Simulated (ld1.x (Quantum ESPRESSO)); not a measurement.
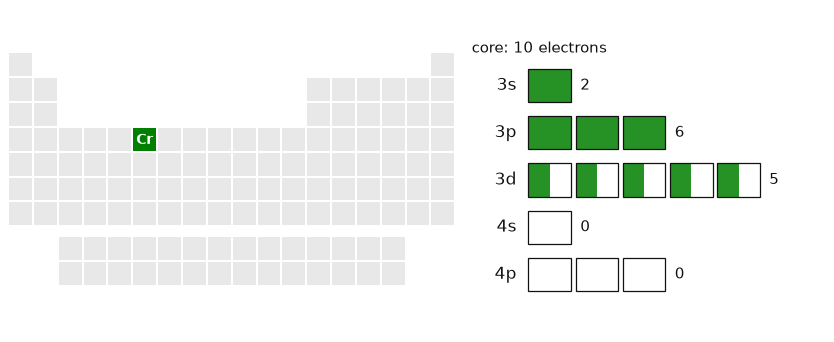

Left, the place of chromium in the periodic table; right, the valence shells of the reference configuration: a box for each of the 2l + 1 orbitals, shaded by the share of the shell that is filled, with the electron count at the right.

**Pseudopotential generation: Cr (part 1 of 2)**

Chromium (Cr, Z = 24), core [Ne], reference valence 3s2 3p6 3d5 4s0 4p0 (an ion of charge +1), valence charge 14. Computed at this level: PAW potential, PBE, scalar-relativistic, made with ld1.x (Quantum ESPRESSO) 7.5.

Input:
```
 &input
   title='Cr', zed=24., rel=1, dft='PBE', iswitch=3,
   config='[Ar] 3d5 4s0 4p0 4f-2',
   nld=4, rlderiv=2.35, eminld=-8.0, emaxld=5.0, deld=0.04
 /
 &inputp
   pseudotype=3, lpaw=.true., tm=.true., lloc=-1, rcloc=1.25,
   nlcc=.true., new_core_ps=.true., rcore=1.15,
   which_augfun='PSQ', rmatch_augfun_nc=.true.,
   file_pseudopw='Cr.UPF', file_wfcaegen='ae.wfc', file_wfcncgen='nc.wfc', file_beta='beta', file_chi='chi', file_wfcusgen='us.wfc'
 /
7
3S  1  0   2.00   0.00  1.20  1.50  0.0
4S  2  0   0.00   0.00  1.20  1.50  0.0
3P  2  1   6.00   0.00  1.60  1.95  0.0
4P  3  1   0.00   0.00  1.60  1.95  0.0
3D  3  2   5.00   0.00  1.25  1.35  0.0
3D  3  2   0.00   0.85  1.25  1.35  0.0
4F  4  3  -2.00   0.40  1.90  2.15  0.0
 &test
   configts(1)='3s2 3p6 3d5 4s0 4p0'
 /
```

Input of the test run:
```
 &input
   title='Cr', zed=24., rel=1, dft='PBE', iswitch=2,
   config='[Ar] 3d5 4s0 4p0 4f-2'
 /
 &test
   file_pseudo='Cr.UPF', nconf=8,
   configts(1)='3s2 3p6 3d5 4s0 4p0',
   configts(2)='3s2 3p6 3d5 4s1 4p0',
   configts(3)='3s2 3p6 3d4 4s0 4p0',
   configts(4)='3s2 3p6 3d3 4s0 4p0',
   configts(5)='3s2 3p6 3d4 4s2 4p0',
   configts(6)='3s2 3p6 3d5.5 4s0.5 4p0',
   configts(7)='3s2 3p6 3d4 4s1 4p0',
   configts(8)='3s2 3p6 3d5 4s0.5 4p0'
 /
```

Run as:
```bash
ld1.x < Cr.in > Cr.out
```

The program's output:
```
     Program LD1 v.7.5

     !!!!!!!!!!!!!!!!!!! WARNING !!!!!!!!!!!!!!!!!!!!!!!
     Message from routine ld1_readin:
     US requires at least two energies per channel 4F
     !!!!!!!!!!!!!!!!!!!!!!!!!!!!!!!!!!!!!!!!!!!!!!!!!!!
     --------------------------- All-electron run ----------------------------

     Cr
     scalar relativistic calculation

     atomic number is 24.00
     dft =PBE   lsd =0 sic =0 latt =0  beta=0.20 tr2=1.0E-14
     Exchange-correlation= PBE
                           (   1   4   3   4   0   0   0)
     mesh =1183 r(mesh) =  99.18097 a.u. xmin = -7.00 dx = 0.01250
     1 Ry =  13.60569312 eV, c = 137.03599908

     n l     nl                  e(Ry)          e(Ha)          e(eV)
     1 0     1S 1( 2.00)      -432.7609      -216.3804     -5888.0114
     2 0     2S 1( 2.00)       -49.5326       -24.7663      -673.9257
     2 1     2P 1( 6.00)       -41.7106       -20.8553      -567.5014
     3 0     3S 1( 2.00)        -5.9522        -2.9761       -80.9838
     3 1     3P 1( 6.00)        -3.8568        -1.9284       -52.4750
     3 2     3D 1( 5.00)        -0.7258        -0.3629        -9.8746
     4 0     4S 1( 0.00)        -0.7315        -0.3657        -9.9521
     4 1     4P 1( 0.00)        -0.4410        -0.2205        -6.0007

     final scf error:  7.4E-15 reached in  25 iterations

     Etot =   -2100.551196 Ry,   -1050.275598 Ha,  -28579.454958 eV

     Ekin =    2121.832365 Ry,    1060.916183 Ha,   28869.000022 eV
     Encl =   -5001.175200 Ry,   -2500.587600 Ha,  -68044.455025 eV
     Eh   =     875.774745 Ry,     437.887373 Ha,   11915.522427 eV
     Exc  =     -96.983106 Ry,     -48.491553 Ha,   -1319.522381 eV

     normalization and overlap integrals

     s(1S/1S) =  1.000000  <r> =   0.0636  <r2> =    0.0054  r(max) =   0.0417
     s(2S/2S) =  1.000000  <r> =   0.2931  <r2> =    0.1015  r(max) =   0.2428
     s(2P/2P) =  1.000000  <r> =   0.2598  <r2> =    0.0831  r(max) =   0.1988
     s(3S/3S) =  1.000000  <r> =   0.9033  <r2> =    0.9430  r(max) =   0.7764
     s(3P/3P) =  1.000000  <r> =   0.9680  <r2> =    1.1079  r(max) =   0.7961
     s(3D/3D) =  1.000000  <r> =   1.4164  <r2> =    2.7368  r(max) =   0.8474
     s(4S/4S) =  1.000000  <r> =   3.0719  <r2> =   10.8058  r(max) =   2.5778
     s(4P/4P) =  1.000000  <r> =   3.9314  <r2> =   17.7867  r(max) =   3.2689

     ------------------------ End of All-electron run ------------------------

     --------------------- Generating PAW atomic setup --------------------

      Generating local potential from pseudized AE potential:
      Matching radius rcloc =   1.2500

      Local pseudo, rcloc= 1.249 Estimated cut-off energy=    15.63 Ry

      Computing core charge for nlcc:

       r > 1.16 : true rho core
      Core charge pseudized with two Bessel functions
      Integrated core pseudo-charge :   0.04
      Wfc-us  3S rcutus= 1.487  Estimated cut-off energy=    24.40 Ry
      Wfc-us  4S rcutus= 1.487  Estimated cut-off energy=    49.81 Ry
      Wfc-us  3P rcutus= 1.958  Estimated cut-off energy=    22.63 Ry
      Wfc-us  4P rcutus= 1.958  Estimated cut-off energy=    43.12 Ry
      Wfc-us  3D rcutus= 1.346  Estimated cut-off energy=    62.77 Ry
      Wfc-us  3D rcutus= 1.346  Estimated cut-off energy=    73.71 Ry
      Wfc-us  4F rcutus= 2.164  Estimated cut-off energy=    30.14 Ry

     Required augmentation: PSQ   radius:    2.150000

     Q pseudized with Bessel functions
     Expected ecutrho=     341.4439 due to l1=  2   l2=  3

     Estimated PAW energy = -247.023707 Ryd

     The PAW screened D coefficients
     5.87685     3.33658     0.00000     0.00000     0.00000     0.00000
     0.00000
     3.33658     1.40477     0.00000     0.00000     0.00000     0.00000
     0.00000
     0.00000     0.00000    -2.56353     0.79106     0.00000     0.00000
     0.00000
     0.00000     0.00000     0.79106     0.37712     0.00000     0.00000
     0.00000
     0.00000     0.00000     0.00000     0.00000    -1.16414    -0.77865
     0.00000
     0.00000     0.00000     0.00000     0.00000    -0.77865    -0.49450
     0.00000
     0.00000     0.00000     0.00000     0.00000     0.00000     0.00000
    -0.00447

     The PAW descreened D coefficients (US)
     1.72044    -0.15533     0.00000     0.00000     0.00000     0.00000
     0.00000
    -0.15533    -0.70438     0.00000     0.00000     0.00000     0.00000
     0.00000
     0.00000     0.00000     5.48977    -0.03107     0.00000     0.00000
     0.00000
     0.00000     0.00000    -0.03107    -3.95650     0.00000     0.00000
     0.00000
     0.00000     0.00000     0.00000     0.00000     2.35877     1.97451
     0.00000
     0.00000     0.00000     0.00000     0.00000     1.97451     1.64013
     0.00000
     0.00000     0.00000     0.00000     0.00000     0.00000     0.00000
     0.11067

     ------------------- End of pseudopotential generation -------------------

     --------------------------- All-electron run ----------------------------

     Cr
     scalar relativistic calculation

     atomic number is 24.00
     dft = SLA  PW   PBX  PBC   lsd =0 sic =0 latt =0  beta=0.20 tr2=1.0E-14
     Exchange-correlation=  SLA  PW   PBX  PBC
                           (   1   4   3   4   0   0   0)
     mesh =1183 r(mesh) =  99.18097 a.u. xmin = -7.00 dx = 0.01250
     1 Ry =  13.60569312 eV, c = 137.03599908

     n l     nl                  e(Ry)          e(Ha)          e(eV)
     1 0     1S 1( 2.00)      -432.7609      -216.3804     -5888.0114
     2 0     2S 1( 2.00)       -49.5326       -24.7663      -673.9257
     2 1     2P 1( 6.00)       -41.7106       -20.8553      -567.5014
     3 0     3S 1( 2.00)        -5.9522        -2.9761       -80.9838
     3 1     3P 1( 6.00)        -3.8568        -1.9284       -52.4750
     3 2     3D 1( 5.00)        -0.7258        -0.3629        -9.8746
     4 0     4S 1( 0.00)        -0.7315        -0.3657        -9.9521
     4 1     4P 1( 0.00)        -0.4410        -0.2205        -6.0007

     final scf error:  7.4E-15 reached in  25 iterations

     Etot =   -2100.551196 Ry,   -1050.275598 Ha,  -28579.454958 eV

     Ekin =    2121.832365 Ry,    1060.916183 Ha,   28869.000022 eV
     Encl =   -5001.175200 Ry,   -2500.587600 Ha,  -68044.455025 eV
     Eh   =     875.774745 Ry,     437.887373 Ha,   11915.522427 eV
     Exc  =     -96.983106 Ry,     -48.491553 Ha,   -1319.522381 eV

     normalization and overlap integrals

     s(1S/1S) =  1.000000  <r> =   0.0636  <r2> =    0.0054  r(max) =   0.0417
     s(2S/2S) =  1.000000  <r> =   0.2931  <r2> =    0.1015  r(max) =   0.2428
     s(2P/2P) =  1.000000  <r> =   0.2598  <r2> =    0.0831  r(max) =   0.1988
     s(3S/3S) =  1.000000  <r> =   0.9033  <r2> =    0.9430  r(max) =   0.7764
     s(3P/3P) =  1.000000  <r> =   0.9680  <r2> =    1.1079  r(max) =   0.7961
     s(3D/3D) =  1.000000  <r> =   1.4164  <r2> =    2.7368  r(max) =   0.8474
     s(4S/4S) =  1.000000  <r> =   3.0719  <r2> =   10.8058  r(max) =   2.5778
     s(4P/4P) =  1.000000  <r> =   3.9314  <r2> =   17.7867  r(max) =   3.2689

     ------------------------ End of All-electron run ------------------------

     Computing logarithmic derivative in   2.34718
     Computing logarithmic derivative in   2.34718
     Computing the partial wave expansion
     R is outside the sphere for l=    0 j= 0.00
     R is outside the sphere for l=    0 j= 0.00
     R is outside the sphere for l=    1 j= 0.00
     R is outside the sphere for l=    1 j= 0.00
     R is outside the sphere for l=    2 j= 0.00
     R is outside the sphere for l=    2 j= 0.00
     R is outside the sphere for l=    3 j= 0.00

     ---------------------- Testing the pseudopotential ----------------------

     Cr
     scalar relativistic calculation

     atomic number is 24.00   valence charge is 14.00
     dft = SLA  PW   PBX  PBC   lsd =0 sic =0 latt =0  beta=0.20 tr2=1.0E-14
     mesh =1183 r(mesh) =  99.18097 xmin = -7.00 dx = 0.01250

     n l     nl             e AE (Ry)        e PS (Ry)    De AE-PS (Ry)
     1 0     3S   1( 2.00)       -5.95220       -5.95220       -0.00000
     2 1     3P   1( 6.00)       -3.85684       -3.85684        0.00000
     3 2     3D   1( 5.00)       -0.72577       -0.72577        0.00000
     2 0     4S   1( 0.00)       -0.73147       -0.73146       -0.00000
     3 1     4P   1( 0.00)       -0.44104       -0.44104       -0.00000

     eps = 2.3E-16  iter =  4

     Etot =   -2100.551196 Ry,   -1050.275598 Ha,  -28579.454958 eV
     Etotps =  -247.023700 Ry,    -123.511850 Ha,   -3360.928659 eV

     Ekin =     198.831263 Ry,      99.415632 Ha,    2705.237152 eV
     Encl =    -489.134120 Ry,    -244.567060 Ha,   -6655.008729 eV
     Ehrt =     140.262263 Ry,      70.131131 Ha,    1908.365307 eV
     Ecxc =     -96.983107 Ry,     -48.491553 Ha,   -1319.522388 eV
     (Ecc =      -0.021377 Ry,      -0.010688 Ha,      -0.290846 eV)

     ---------------------- End of pseudopotential test ----------------------
```

Output of the test run (extracts):
```
     ---------------------- Testing the pseudopotential ----------------------

     Cr
     scalar relativistic calculation

     atomic number is 24.00   valence charge is 14.00
     dft =SLA  PW   PBX  PBC   lsd =0 sic =0 latt =0  beta=0.20 tr2=1.0E-14
     mesh =1183 r(mesh) =  99.18097 xmin = -7.00 dx = 0.01250

     n l     nl             e AE (Ry)        e PS (Ry)    De AE-PS (Ry)
     1 0     3S   1( 2.00)       -5.95220       -5.95220       -0.00000
     2 1     3P   1( 6.00)       -3.85684       -3.85684        0.00000
     3 2     3D   1( 5.00)       -0.72577       -0.72577        0.00000
     2 0     4S   1( 0.00)       -0.73147       -0.73146       -0.00000
     3 1     4P   1( 0.00)       -0.44104       -0.44104       -0.00000

     eps = 2.3E-16  iter =  4

     Etot =   -2100.551196 Ry,   -1050.275598 Ha,  -28579.454958 eV
     Etotps =  -247.023700 Ry,    -123.511850 Ha,   -3360.928659 eV

     Ekin =     198.831263 Ry,      99.415632 Ha,    2705.237152 eV
     Encl =    -489.134120 Ry,    -244.567060 Ha,   -6655.008729 eV
     Ehrt =     140.262263 Ry,      70.131131 Ha,    1908.365307 eV
     Ecxc =     -96.983107 Ry,     -48.491553 Ha,   -1319.522388 eV
     (Ecc =      -0.021377 Ry,      -0.010688 Ha,      -0.290846 eV)

     ---------------------- End of pseudopotential test ----------------------

     ---------------------- Testing the pseudopotential ----------------------

     Cr
     scalar relativistic calculation

     atomic number is 24.00   valence charge is 14.00
     dft =SLA  PW   PBX  PBC   lsd =0 sic =0 latt =0  beta=0.20 tr2=1.0E-14
     mesh =1183 r(mesh) =  99.18097 xmin = -7.00 dx = 0.01250

     n l     nl             e AE (Ry)        e PS (Ry)    De AE-PS (Ry)
     1 0     3S   1( 2.00)       -5.43824       -5.44108        0.00284
     2 1     3P   1( 6.00)       -3.33999       -3.34229        0.00230
     3 2     3D   1( 5.00)       -0.21409       -0.21501        0.00092
     2 0     4S   1( 1.00)       -0.29450       -0.29379       -0.00072
     3 1     4P   1( 0.00)       -0.07265       -0.07298        0.00032

     eps = 8.8E-15  iter = 10

     Etot =   -2101.058399 Ry,   -1050.529200 Ha,  -28586.355814 eV
     Etotps =  -247.530592 Ry,    -123.765296 Ha,   -3367.825278 eV
     dEtot_ae =      -0.507204 Ry
     dEtot_ps =      -0.506892 Ry,   Delta E=      -0.000311 Ry

     Ekin =     198.841307 Ry,      99.420653 Ha,    2705.373799 eV
     Encl =    -496.374654 Ry,    -248.187327 Ha,   -6753.521216 eV
     Ehrt =     147.206324 Ry,      73.603162 Ha,    2002.844075 eV
     Ecxc =     -97.203569 Ry,     -48.601785 Ha,   -1322.521936 eV
     (Ecc =      -0.021377 Ry,      -0.010688 Ha,      -0.290846 eV)

     ---------------------- End of pseudopotential test ----------------------

     ---------------------- Testing the pseudopotential ----------------------

     Cr
     scalar relativistic calculation

     atomic number is 24.00   valence charge is 14.00
     dft =SLA  PW   PBX  PBC   lsd =0 sic =0 latt =0  beta=0.20 tr2=1.0E-14
     mesh =1183 r(mesh) =  99.18097 xmin = -7.00 dx = 0.01250

     n l     nl             e AE (Ry)        e PS (Ry)    De AE-PS (Ry)
     1 0     3S   1( 2.00)       -6.99316       -7.01312        0.01995  !
     2 1     3P   1( 6.00)       -4.88474       -4.90192        0.01718  !
     3 2     3D   1( 4.00)       -1.67988       -1.69307        0.01319  !
     2 0     4S   1( 0.00)       -1.37009       -1.36997       -0.00012
     3 1     4P   1( 0.00)       -0.98872       -1.00983        0.02111  !

     eps = 6.8E-15  iter =  9

     Etot =   -2099.371357 Ry,   -1049.685678 Ha,  -28563.402430 eV
     Etotps =  -245.839396 Ry,    -122.919698 Ha,   -3344.815383 eV
     dEtot_ae =       1.179839 Ry
     dEtot_ps =       1.184304 Ry,   Delta E=      -0.004465 Ry

     Ekin =     195.872371 Ry,      97.936186 Ha,    2664.979378 eV
     Encl =    -472.894372 Ry,    -236.447186 Ha,   -6434.055699 eV
     Ehrt =     127.286536 Ry,      63.643268 Ha,    1731.821549 eV
     Ecxc =     -96.103932 Ry,     -48.051966 Ha,   -1307.560610 eV
     (Ecc =      -0.021377 Ry,      -0.010688 Ha,      -0.290846 eV)

     ---------------------- End of pseudopotential test ----------------------
```

(Continued in part 2.) Outcome of the run: generated, but the overlap operator is not positive, so unusable.

Timing: the calculation behind this took 1.5 s (wall time) on one thread (processor not recorded).
